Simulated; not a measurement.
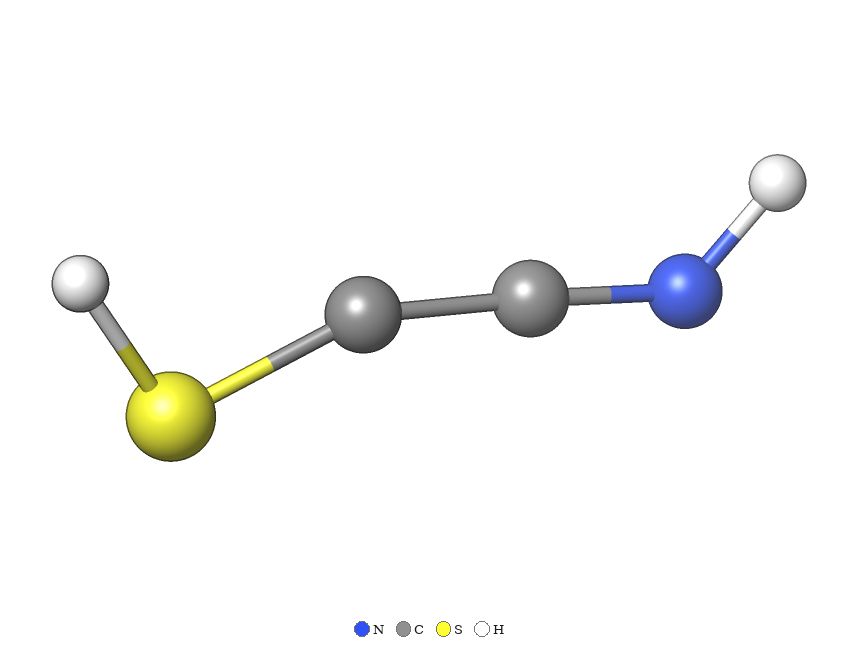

State: charge +1, singlet. The geometry was computed by an optimisation with PBE-D4/def2-SVP. No frequency run is at hand to confirm it as a minimum.

Description:

Formula C2H2NS(+). All atoms lie on one plane. Coordination: 1 N bent; 1 C linear; 1 C bent; 1 S bent.

The calculation behind this (6 atoms in its input) took 23 s (wall time) on 2 threads of Arm Neoverse V1. The host was shared, so the time is rough. The program was a development build.
